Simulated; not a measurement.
# Transmission over the surface Brillouin zone: Σ5(210) grain boundary in fcc Al with Ti (substitutional)

Electrons pass Σ5(210) grain boundary in fcc Al with Ti (substitutional) along the stacking direction (PBE). Each point is one wave vector in the plane, which is kept on the way through; one spin is counted, at the Fermi level. The mesh has 18 × 18 points. The cell repeats in the plane, so there is one such atom to every 18 Å².

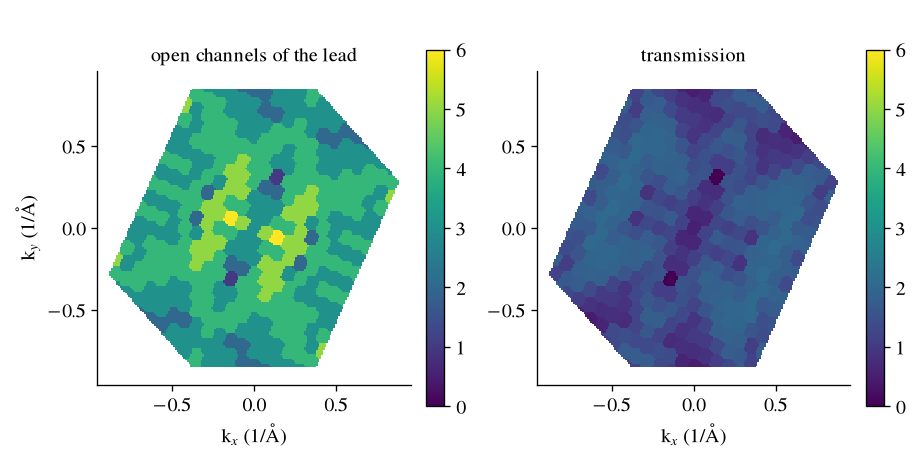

Averaged over the zone the lead offers 3.56 channels a cell and 1.5 pass, 41 %.

Values given without a source come from calculations.

Measured cost: 10 min on 4 threads of Arm Neoverse N1, shared host (SCF and transmission, PBE, TiAl46, 47 atoms, k-mesh 7×7×1, cutoff 420 eV).
